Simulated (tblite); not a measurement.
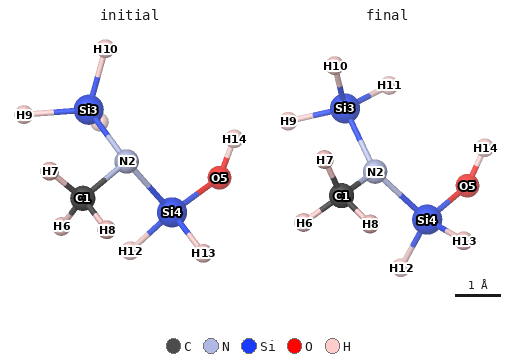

The structure of CH9NOSi2 before (left) and after (right) a relaxation, at one scale.

The picture is a ball-and-stick view, seen at a tilt.

Computed with tblite 0.8.0, GFN2-xTB geometry optimisation, gas phase. 

Q: Summarise the run.

A: The energy falls by 70.8 kJ/mol in 152 geometry steps. The atom that moves furthest after the best rigid fit is H11 (1.17 Å). Largest moves by element: H 1.17 Å, N 0.46 Å, O 0.32 Å, Si 0.21 Å, C 0.11 Å. Some distances before and after: Si4–O5 1.695 → 1.619 Å, N2–Si4 1.795 → 1.739 Å, N2–Si3 1.779 → 1.734 Å, C1–H6 1.116 → 1.094 Å. Bond angles that change, for instance: Si3–N2–Si4 111.9° → 126.0°, C1–N2–Si4 105.8° → 115.7°, O5–Si4–H12 110.3° → 101.4°. Cost: 0.83 s on 1 thread of Arm Neoverse V1, with other jobs on the host.
